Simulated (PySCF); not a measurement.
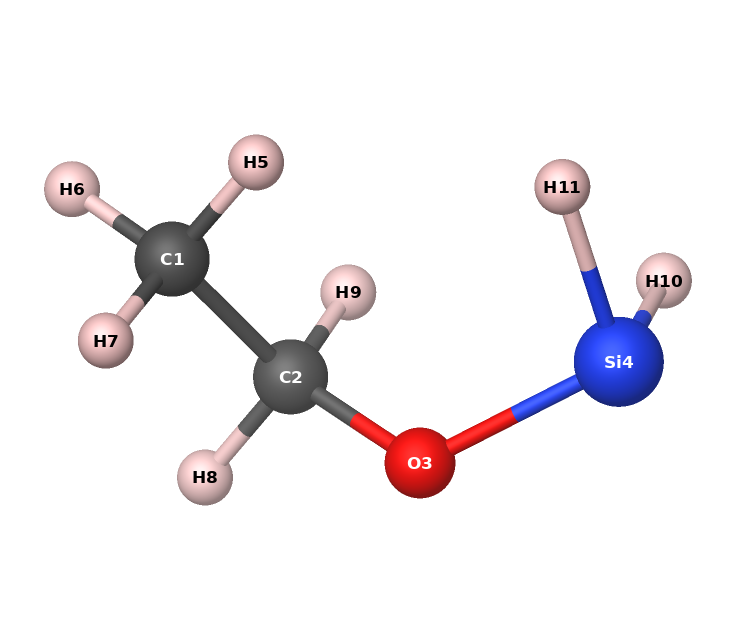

State: charge −1, singlet. Geometry: an end point of a reaction path computed with GFN2-xTB. Electric field gradients from the ground-state density, B3LYP/pcJ-1 (PySCF 2.14.0), non-relativistic apart from any core potentials.

Give the largest field-gradient component, the quadrupole coupling constant and the asymmetry for 17O at O3 (Q = −25.6 mb), 2H at H5 (Q = 2.86 mb), 2H at H6 (Q = 2.86 mb).

| atom | V_zz (a.u.) | e²qQ/h (MHz) | η |
| --- | --- | --- | --- |
| O3 | 1.712 | −10.30 | 0.39 |
| H5 | 0.298 | 0.200 | 0.00 |
| H6 | 0.306 | 0.206 | 0.02 |

Cost: the B3LYP/pcJ-1 indirect spin-spin coupling run behind this (11 atoms in its input) needed 16 s of wall time on one thread of Intel Xeon Platinum 8488C, with a peak memory of 0.77 GiB. The host was shared with other jobs.
